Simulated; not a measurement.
# SnPb (model cell, started as rocksalt type): a soft mode frozen in, part 2 of 3

Wanted: the energy along a soft mode of SnPb (model cell, started as rocksalt type) and the structure at the end.

DFT PBEsol, scalar-relativistic, plane waves, PAW; PAW set soft_1.

So far, highest frequency on the path or at a solved wavevector (cm⁻¹): step 2 (phonons on a q mesh) 113. Also lowest frequency on the path (cm⁻¹): step 2 -26.3.

The structure was built from a prototype and need not be the compound's stable phase.

## Step 5: Energy along the mode, all amplitudes (two of the runs are shown above)

An imaginary frequency means negative curvature, so the energy should fall and then rise again as anharmonic terms take over.

Numbers from this step:

| Item | Value |
| --- | --- |
| depth at the lowest point sampled | 36.38 meV/atom |
| largest atomic shift at that point | 0.6 Å |

Table of energy from the parent by largest atomic shift:

```
largest atomic shift (Å)  energy from the parent (meV/atom)
                   0.000                                  0
                   0.040                             -0.272
                   0.080                              -1.12
                   0.140                              -3.52
                   0.220                              -8.62
                   0.320                              -17.3
                   0.450                              -29.3
                   0.600                              -36.4
```

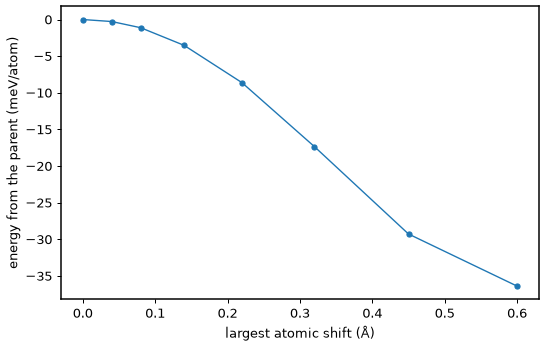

Energy from the parent against largest atomic shift.

Displacement at unit largest shift by atom:

```
atom  x (Å)  y (Å)  z (Å)  size
 Pb1   0.94   0.00   0.00  0.94
 Pb2  -0.94   0.00   0.00  0.94
 Sn3   1.00   0.00   0.00  1.00
 Sn4  -1.00   0.00   0.00  1.00
```

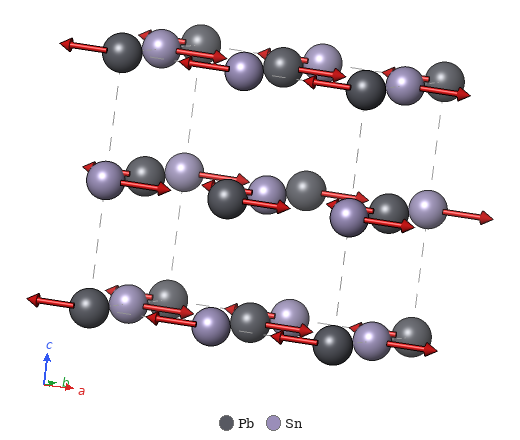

Displacement at unit largest shift as arrows, the longest 1 Å. Some periodic images of atoms are drawn too.

The lowest of the steps tried is the last one, at 0.6 Å, 36.4 meV/atom below the parent; the bottom of the well need not coincide with a step.

## Step 6: Relaxing from the distorted cell

Starting from the lowest point found, all atoms and the cell are let go, so that strain and other modes of the same symmetry can join in.

input.yaml reads:

```yaml
crystal:
  lattice:
    - [0.0, -3.1111967091, -3.1111967091]
    - [0.0, 3.1111967091, -3.1111967091]
    - [6.2223934182, 0.0, 0.0]
  atoms:
    - { symbol: Pb, position: [0.5, 0.5, 0.5906744268] }
    - { symbol: Pb, position: [0.0, 0.0, -0.0906744268] }
    - { symbol: Sn, position: [0.5, 0.5, 0.0964259184] }
    - { symbol: Sn, position: [0.0, 0.0, 0.4035740816] }
kpoints:
  mp_grid: { grid: [10, 10, 8] }
hamiltonian:
  xc: pbesol
  pseudopotentials: { kind: paw, paw: { folder: soft_1 }, xc_functional: pbe }
scf:
  occupations: { method: methfessel_paxton, width: 0.2 }
output:
  forces: true
  stress: true
  eigenvalues: true
relax:
  adjacent_minimum: "off"
  f_tol: 0.002
  max_steps: 120
  cell: { stress_tol: 0.03 }
```

Launch:

```console
$ dft run input.yaml --threads 4 --pin off --max-ram 10240MiB --backend cpu --events-out ev --progress --plain --runs-dir out
```

Numbers of over 12 decimals in the logs are rounded to 6 here.

Output:

```text
[...]
Crystal: 4 atoms, lattice volume = 120.460 Å³
Basis set: ecut = 420 eV, 2405 PW (Γ), exchange–correlation on 60×60×90 points (8 copies of the dense FFT grid, shifted against one another)
Bands: 34, of which v1, the nominal top of the filled ones, is band 28 counted from 1 (27 counted from 0)
Symmetry: 16 space group operations
[...]
k-points: 105 of 800
[...]
SCF iter   1: F=—  HF=-35414.286489 eV  |F-HF|=—  |Δ(HF+E_count)|=         —  Δρ=2.22e-2  dr2=2.44e0  ethr=3.10e-3  ⟨swp⟩=7.3  Hψ=16505  notcnv=0
[...]
SCF iter   8: F=-35413.593944 eV  HF=-35413.593944 eV  |F-HF|=2.10e-8  |Δ(HF+E_count)|=   2.11e-7  S|Δr|=    0.00e0  Δρ=7.57e-6  dr2=9.26e-8  ethr=1.79e-10  ⟨swp⟩=9.0  Hψ=20553  notcnv=0
SCF 1 converged in 8 iterations: F = -35413.593944 eV  dr2 = 9.26e-8
[...]
relax step   1: F+E_penalty+E_count = -35413.59394415 eV  Δ(F+E_penalty+E_count) = +0.000e0 eV  max|allowed force component| = 3.204e-2 eV/Å  Δτ_max = 0.0000 Å  P = -0.820 GPa  Ω = 120.460 Å³  (8 SCF iters, dr2 threshold 1.00e-7 eV, accepted)
Crystal: 4 atoms, lattice volume = 115.897 Å³
Basis set: ecut = 420 eV, 2221 PW (Γ), exchange–correlation on 60×60×90 points (8 copies of the dense FFT grid, shifted against one another)
[...]
SCF iter   6: F=-35413.765800 eV  HF=-35413.765800 eV  |F-HF|=4.30e-8  |Δ(HF+E_count)|=   6.12e-7  S|Δr|=    0.00e0  Δρ=1.19e-5  dr2=1.88e-7  ethr=7.14e-10  ⟨swp⟩=5.8  Hψ=18537  notcnv=0
SCF 2 converged in 6 iterations: F = -35413.765800 eV  dr2 = 1.88e-7
relax step   2: F+E_penalty+E_count = -35413.76580005 eV  Δ(F+E_penalty+E_count) = -1.719e-1 eV  max|allowed force component| = 1.648e-1 eV/Å  Δτ_max = 0.0319 Å  P = -0.052 GPa  Ω = 115.897 Å³  energy of the carried Pulay correction = +5.200e-4 eV  (6 SCF iters, dr2 threshold 4.00e-7 eV, accepted)
Crystal: 4 atoms, lattice volume = 113.284 Å³
Basis set: ecut = 420 eV, 2207 PW (Γ), exchange–correlation on 60×60×90 points (8 copies of the dense FFT grid, shifted against one another)
[...]
SCF iter   7: F=-35413.906902 eV  HF=-35413.906902 eV  |F-HF|=8.66e-8  |Δ(HF+E_count)|=   5.95e-9  S|Δr|=    0.00e0  Δρ=1.21e-5  dr2=1.42e-7  ethr=7.14e-10  ⟨swp⟩=7.6  Hψ=17819  notcnv=0
SCF 3 converged in 7 iterations: F = -35413.906902 eV  dr2 = 1.42e-7
relax step   3: F+E_penalty+E_count = -35413.90690223 eV  Δ(F+E_penalty+E_count) = -1.411e-1 eV  max|allowed force component| = 1.501e-1 eV/Å  Δτ_max = 0.1580 Å  P = +0.469 GPa  Ω = 113.284 Å³  energy of the carried Pulay correction = +8.335e-4 eV  (7 SCF iters, dr2 threshold 4.00e-7 eV, accepted)
[... from here on, the SCF cycles and remarks between the steps are left out ...]
relax step   4: F+E_penalty+E_count = -35413.91950897 eV  Δ(F+E_penalty+E_count) = -1.261e-2 eV  max|allowed force component| = 9.182e-2 eV/Å  Δτ_max = 0.1052 Å  P = -0.926 GPa  Ω = 114.968 Å³  energy of the carried Pulay correction = +6.301e-4 eV  (7 SCF iters, dr2 threshold 4.00e-7 eV, accepted)
relax step   5: F+E_penalty+E_count = -35413.92831245 eV  Δ(F+E_penalty+E_count) = -8.803e-3 eV  max|allowed force component| = 5.148e-2 eV/Å  Δτ_max = 0.0215 Å  P = +0.485 GPa  Ω = 111.950 Å³  energy of the carried Pulay correction = +9.982e-4 eV  (6 SCF iters, dr2 threshold 4.00e-7 eV, accepted)
relax step   6: F+E_penalty+E_count = -35413.93294658 eV  Δ(F+E_penalty+E_count) = -4.634e-3 eV  max|allowed force component| = 2.728e-2 eV/Å  Δτ_max = 0.0389 Å  P = +0.094 GPa  Ω = 113.076 Å³  energy of the carried Pulay correction = +8.589e-4 eV  (6 SCF iters, dr2 threshold 4.00e-7 eV, accepted)
relax step   7: F+E_penalty+E_count = -35413.93350563 eV  Δ(F+E_penalty+E_count) = -5.590e-4 eV  max|allowed force component| = 8.535e-3 eV/Å  Δτ_max = 0.0129 Å  P = -0.066 GPa  Ω = 113.286 Å³  energy of the carried Pulay correction = +8.332e-4 eV  (6 SCF iters, dr2 threshold 4.71e-8 eV, accepted)
relax step   8: F+E_penalty+E_count = -35413.93362047 eV  Δ(F+E_penalty+E_count) = -1.148e-4 eV  max|allowed force component| = 1.032e-2 eV/Å  Δτ_max = 0.0040 Å  P = -0.010 GPa  Ω = 113.147 Å³  energy of the carried Pulay correction = +8.503e-4 eV  (4 SCF iters, dr2 threshold 4.43e-8 eV, accepted)
relax step   9: F+E_penalty+E_count = -35413.93364678 eV  Δ(F+E_penalty+E_count) = -2.631e-5 eV  max|allowed force component| = 6.625e-3 eV/Å  Δτ_max = 0.0059 Å  P = -0.012 GPa  Ω = 113.171 Å³  energy of the carried Pulay correction = +8.473e-4 eV  (6 SCF iters, dr2 threshold 6.66e-9 eV, accepted)
relax step  10: F+E_penalty+E_count = -35413.93367187 eV  Δ(F+E_penalty+E_count) = -2.509e-5 eV  max|allowed force component| = 2.293e-4 eV/Å  Δτ_max = 0.0018 Å  P = +0.000 GPa  Ω = 113.128 Å³  energy of the carried Pulay correction = +8.525e-4 eV  (5 SCF iters, dr2 threshold 2.74e-9 eV, accepted)
Basis set: ecut = 420 eV, 2215 PW (Γ), exchange–correlation on 60×60×96 points (8 copies of the dense FFT grid, shifted against one another)
[...]
SCF iter   6: F=-35413.933490 eV  HF=-35413.933490 eV  |F-HF|=7.28e-12  |Δ(HF+E_count)|=  1.46e-11  S|Δr|=    0.00e0  Δρ=5.76e-8  dr2=3.68e-12  ethr=1.00e-12  ⟨swp⟩=7.1  Hψ=17814  notcnv=0
SCF 11 converged in 6 iterations: F = -35413.933490 eV  dr2 = 3.68e-12
relax step  11: F+E_penalty+E_count = -35413.93349037 eV  Δ(F+E_penalty+E_count) = +1.815e-4 eV  max|allowed force component| = 5.522e-4 eV/Å  Δτ_max = 0.0000 Å  P = -0.003 GPa  Ω = 113.128 Å³  stress off target by 1.36e-2 GPa  SCF on the basis re-selected at this cell (its energy is not comparable with the rows above)  (6 SCF iters)
basis re-selected at this cell: Δ(F+E_penalty+E_count) = +1.815e-4 eV, ΔP = -0.004 GPa vs the last step (what re-selecting the basis moved, of the pressure what is left beyond the Pulay correction that the steps carried, after the strain that the cell walked since its last selection, with what the two solves' SCF thresholds leave and, on support functions, any second-order correction that the steps lacked; it is no measure of the basis error at this ecutwfc). The dense FFT grid was sized anew with the basis: this SCF ran on 30×30×48 points, the steps before it on 30×30×45, so part of this shift can come from that change (see relax.cell in the input reference). [rest of the remark cut]
SCF converged after 6 iterations
[...]
Free energy (F): -35413.933490 eV
[...]
Internal energy: -35413.939582 eV  (E = F + TS)
E sigma→0 (E₀):  -35413.935013 eV
Entropy (-TS):   0.006091 eV (1.523 meV/atom)
Fermi energy:    11.108578 eV
[...]
--- Forces (eV/Å), atoms counted from 1 ---
  atom   1  Pb    -0.00055216    -0.00000000     0.00000000
  atom   2  Pb     0.00055216     0.00000000    -0.00000000
  atom   3  Sn     0.00034438     0.00000000    -0.00000000
  atom   4  Sn    -0.00034438    -0.00000000     0.00000000
  max |Σ_I F_I| component: 1.95e-18 eV/Å
--- Stress (GPa, compression-positive) ---
        0.013562      -0.000000       0.000000
       -0.000000      -0.011471       0.000000
        0.000000       0.000000      -0.011471
  P = ⅓ Tr σ = -0.0031 GPa (-0.031 kbar)
--- Band table (eV; the first three rows and the last of 105) ---
  k-point 0: bands = [... 24 lower, 9.7209, 9.7209, 11.5793, 11.6006, 13.0155, 13.3809, 13.3809, 13.5271, ... 2 higher]
  k-point 1: bands = [... 24 lower, 9.7803, 9.7803, 10.8800, 12.2927, 12.6527, 12.6527, 12.7328, 14.3228, ... 2 higher]
  k-point 2: bands = [... 24 lower, 9.9547, 9.9547, 10.3288, 11.6540, 11.9435, 11.9435, 13.5325, 14.6607, ... 2 higher]
  k-point 104: bands = [... 24 lower, 7.2842, 7.2842, 7.7314, 7.7314, 11.7937, 11.7937, 12.6328, 12.6328, ... 2 higher]
--- Relaxed structure (10 steps of the walk, 10 accepted, 1 SCFs on fresh bases) ---
  F+E_penalty+E_count = -35413.93349037 eV   max|allowed force component| = 5.522e-4 eV/Å   (the final SCF, on the basis selected at the relaxed cell)
  cell:  # Å, volume = 113.1281 Å³
    - [0, -2.864306, -2.864306]
    - [0, 2.864306, -2.864306]
    - [6.894481, 0, 0]
  atoms:
    - { symbol: Pb, position: [0.500000, 0.500000, 0.610920] }
    - { symbol: Pb, position: [0, 0, -0.110920] }
    - { symbol: Sn, position: [0.500000, 0.500000, 0.136574] }
    - { symbol: Sn, position: [0, 0, 0.363426] }
```

Run time: 74 s. Hardware: 4 threads of Arm Neoverse V1, shared host; peak memory 0.66 GiB.

Step by step:

```
step  energy less that of the first step (eV)  largest force component (eV/Å)  pressure (GPa)  volume (Å³)
   1                                   0.0000                          0.0320           -0.82       120.46
   2                                  -0.1719                          0.1648           -0.05       115.90
   3                                  -0.3130                          0.1501            0.47       113.28
   4                                  -0.3256                          0.0918           -0.93       114.97
   5                                  -0.3344                          0.0515            0.48       111.95
   6                                  -0.3390                          0.0273            0.09       113.08
   7                                  -0.3396                          0.0085           -0.07       113.29
   8                                  -0.3397                          0.0103           -0.01       113.15
   9                                  -0.3397                          0.0066           -0.01       113.17
  10                                  -0.3397                          0.0002            0.00       113.13
 11*                                  -0.3395                          0.0006            0.00       113.13
```

Relaxation steps marked * repeat the geometry before them on a plane-wave basis chosen anew for their cell, so energy and pressure can jump there.

Forces are held to the 16 operations that the run works with; a distortion that breaks them can't arise in this run.

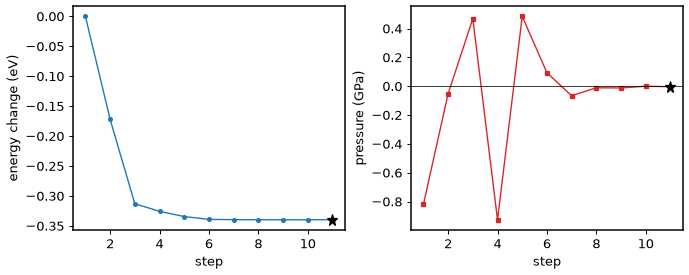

Energy and pressure along the relaxation. Stars mark steps on a basis chosen anew.

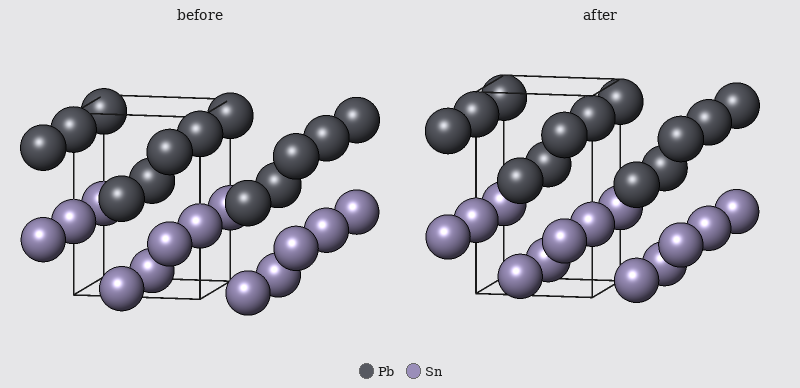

The structure before and after the relaxation, drawn at the same scale.

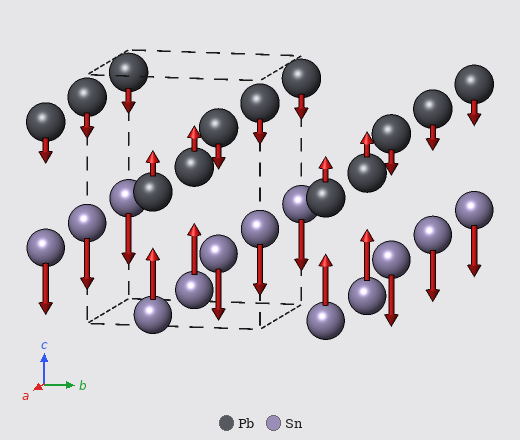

Displacements in the relaxation, exaggerated, measured against the changing cell; the longest in the cell stands for 0.28 Å. 2×2×1 cells are drawn. Some periodic images of atoms are drawn too.

```
conventional cell, symmetrised  before  after   change
                         a (Å)   4.400  4.051   -7.9 %
                         b (Å)   4.400  4.051   -7.9 %
                         c (Å)   6.222  6.894  +10.8 %
              volume (Å³/atom)   30.11  28.28   -6.1 %
```

The atoms that moved most (Å, as changes of fractional coordinates times the final cell):

```
atom      dx     dy     dz  length
 Sn4  -0.277  0.000  0.000   0.277
 Sn3   0.277  0.000  0.000   0.277
 Pb1   0.140  0.000  0.000   0.140
 Pb2  -0.140  0.000  0.000   0.140
```

This step gave:

```yaml
pressure: -0.003127 GPa
volume_per_atom: 28.28 Å³
```

The distorted start has space group P4/nmm; the relaxation ends in P4/nmm.

## Step 7: The new phase in its own primitive cell

The relaxed structure is symmetrised, reduced to its primitive cell and relaxed tightly, as its phonons need.

input.yaml, the sections that differ from step 6:

```yaml
crystal:
  lattice:
    - [4.0507410728, 0.0, 0.0]
    - [0.0, 4.0507410728, 0.0]
    - [0.0, 0.0, 6.8944813544]
  atoms:
    - { symbol: Pb, position: [0.0, 0.5, 0.3609204125] }
    - { symbol: Pb, position: [0.5, 0.0, 0.6390795875] }
    - { symbol: Sn, position: [0.0, 0.5, 0.886573628] }
    - { symbol: Sn, position: [0.5, 0.0, 0.113426372] }
kpoints:
  mp_grid: { grid: [10, 10, 6] }
relax:
  adjacent_minimum: "off"
  f_tol: 0.001
  max_steps: 60
  cell: { stress_tol: 0.01 }
# hamiltonian, scf, output: as in step 6
```

Output:

```text
[...]
Crystal: 4 atoms, lattice volume = 113.128 Å³
Basis set: ecut = 420 eV, 2215 PW (Γ), exchange–correlation on 60×60×96 points (8 copies of the dense FFT grid, shifted against one another)
Bands: 34, of which v1, the nominal top of the filled ones, is band 28 counted from 1 (27 counted from 0)
Symmetry: 16 space group operations
[...]
k-points: 84 of 600
[...]
--- Relaxed structure (6 steps of the walk, 6 accepted, 1 SCFs on fresh bases) ---
[...]
cell:  # Å, volume = 113.2739 Å³
    - [4.037253, 0, 0.0]
    - [0, 4.037253, 0.0]
    - [0.0, 0.0, 6.949572]
  atoms:
    - { symbol: Pb, position: [0, 0.5, 0.360476] }
    - { symbol: Pb, position: [0.5, 0, 0.639524] }
    - { symbol: Sn, position: [0, 0.5, 0.886679] }
    - { symbol: Sn, position: [0.5, 0, 0.113321] }
[key lines of the parts left out:]
SCF converged after 6 iterations
Free energy (F): -35413.934407 eV
Fermi energy:    11.044123 eV
P = ⅓ Tr σ = 0.0036 GPa (0.036 kbar)
```

Run time: 34 s. Hardware: 4 threads; peak memory 0.59 GiB; 2.2 min of CPU time.

The steps of the relaxation:

```
step  energy less that of the first step (eV)  largest force component (eV/Å)  pressure (GPa)  volume (Å³)
   1                                   0.0000                          0.0160            0.11       113.13
   2                                  -0.0007                          0.0063           -0.04       113.40
   3                                  -0.0009                          0.0081           -0.01       113.32
   4                                  -0.0009                          0.0018           -0.02       113.34
   5                                  -0.0010                          0.0013            0.00       113.28
   6                                  -0.0010                          0.0004            0.00       113.27
  7*                                  -0.0010                          0.0004            0.00       113.27
```

Relaxation steps marked * repeat the geometry before them on a plane-wave basis chosen anew for their cell, so energy and pressure can jump there.

Forces are held to the 16 operations that the run works with; a distortion that breaks them can't arise in this run.

```
conventional cell, symmetrised  before  after  change
                         a (Å)   4.051  4.037  -0.3 %
                         b (Å)   4.051  4.037  -0.3 %
                         c (Å)   6.894  6.950  +0.8 %
              volume (Å³/atom)   28.28  28.32  +0.1 %
```

The relaxed structure:

```xyz
4
Lattice="4.0373 0.0000 0.0000 0.0000 4.0373 0.0000 0.0000 0.0000 6.9496" Properties=species:S:1:pos:R:3 pbc="T T T"
Pb    0.0000    2.0186    2.5052
Pb    2.0186    0.0000    4.4444
Sn    0.0000    2.0186    6.1620
Sn    2.0186    0.0000    0.7875
```

Numbers from this step:

| Property | Result |
| --- | --- |
| pressure | 0.003602 GPa |
| volume per atom | 28.32 Å³ |

The largest force component left is 0.44 meV/Å and the pressure is 0.004 GPa, within the tolerances set. The cell now holds 28.32 Å³/atom.

[end of part 2 of 3]

[Logs are printed without paths, hosts, clocks, repeated set-up lines and the standing remarks that a program may print on its own settings, such as how far it seeks lower states.]

[Hosts, paths, dates, database ids (printed as entryN), source tags and the programs' standing remarks are cut or masked in the printed files.]
